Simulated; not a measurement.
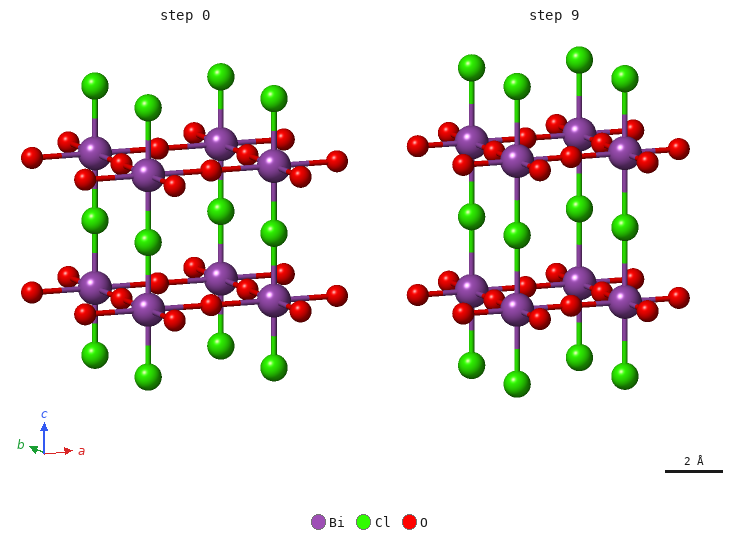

The structure of a crystal of BiClO2 (a generated structure, set up in P4/mmm) before (left) and after (right) a relaxation, at one scale.

Style: ball-and-stick. Shown: the cell of the calculation, slightly off an axis.

Theory: DFT PBE, scalar-relativistic, plane waves, PAW.

Input file:
```yaml
crystal:
  lattice:
    - [4.862, 0.0, 0.0]
    - [0.0, 4.862, 0.0]
    - [0.0, 0.0, 4.862]
  atoms:
    - { symbol: Bi, position: [0.0, 0.0, 0.0] }
    - { symbol: Cl, position: [0.0, 0.0, 0.5] }
    - { symbol: O, position: [0.5, 0.0, 0.0] }
    - { symbol: O, position: [0.0, 0.5, 0.0] }
basis:
  ecutwfc: 420
kpoints:
  mp_grid: { grid: [10, 10, 10] }
hamiltonian:
  xc: pbe
scf:
  occupations: { method: gaussian, width: 0.1 }
output:
  forces: true
  stress: true
  eigenvalues: true
  write_density: true
  write_potential: true
  elf: true
  volumetric_format: npy
relax:
  adjacent_minimum: "off"
  f_tol: 0.01
  max_steps: 80
  cell: { stress_tol: 0.05 }
```

Run as
```bash
dft run input.yaml --threads 1 --pin off --max-ram 2048MiB --backend cpu --events-out ev --progress --plain --runs-dir out
```

### Describe what moved and what it gained.

No atom moves by more than 0.005 Å relative to the cell. The drawn cell changes as follows: a = b 4.862 → 4.162 Å (−14.4 %), c 4.862 → 5.374 Å (+10.5 %); the volume changes by −19.0 %. Near-neighbour distances that change, for instance: Bi1–O3 2.431 → 2.081 Å, Bi1–Cl2 2.431 → 2.687 Å. The space group stays P4/mmm (No. 123). The energy falls by 2.209 eV per cell of the calculation in 7 accepted moves (9 points after the start). All forces vanish by symmetry, so only the cell relaxes. Pressure: −2.41 GPa at the start and 0.01 GPa at the end. The SCF was repeated twice at an unchanged geometry on a basis and grid sized afresh for the cell, which shifted the energy by 10.3 meV per cell of the calculation at most. The run took 3.3 min on 1 thread of Arm Neoverse V1, on a shared host, peak memory 0.56 GiB.
